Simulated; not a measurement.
MoSe (Fm-3m, No. 225): the input geometry of a calculation; the starting structure was generated, so it need not be a known form of this composition.

```cif
data_structure
_symmetry_space_group_name_H-M 'Fm-3m'
_symmetry_Int_Tables_number 225
_cell_length_a 5.3400
_cell_length_b 5.3400
_cell_length_c 5.3400
_cell_angle_alpha 90.000
_cell_angle_beta 90.000
_cell_angle_gamma 90.000
_cell_volume 152.27
loop_
_atom_site_label
_atom_site_type_symbol
_atom_site_symmetry_multiplicity
_atom_site_Wyckoff_symbol
_atom_site_fract_x
_atom_site_fract_y
_atom_site_fract_z
_atom_site_occupancy
Mo1 Mo 4 b 0.50000 0.00000 0.00000 1
Se1 Se 4 a 0.00000 0.00000 0.00000 1
```

Q: What will a dark-field STEM-like image along [210] show? Simulation: incoherent imaging, intensity Z^1.7 per atom, probe width 0.76 Å, thin sample. The probe carries 15 % of its weight in a tail 2.5 times as wide. Shot noise was added.

A: The columns repeat on a rectangular net of 1.19 × 2.67 Å (plane group p2mm). All columns are alike (Mo + Se). The shortest distance between visible columns is 1.19 Å in projection. Along the beam the structure repeats every 11.94 Å (by the cell; the image doesn't show it).

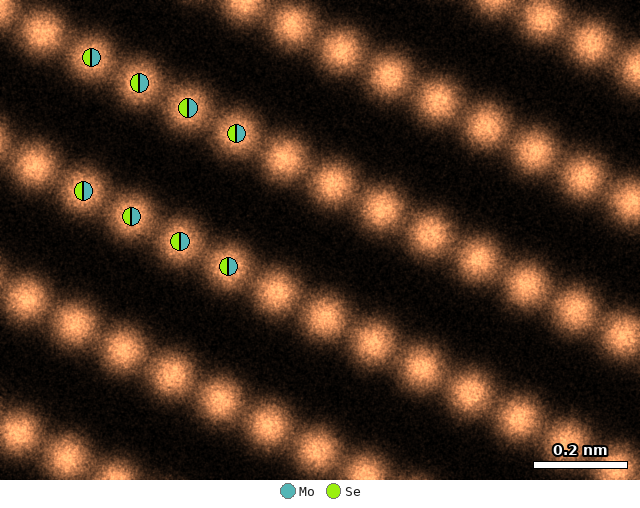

The simulated image, with the columns of the model marked in one corner.

Cost: the PBEsol single point behind this (2 atoms in its input) needed 10 s (wall time) on 4 threads (processor not recorded). The program was a development build.
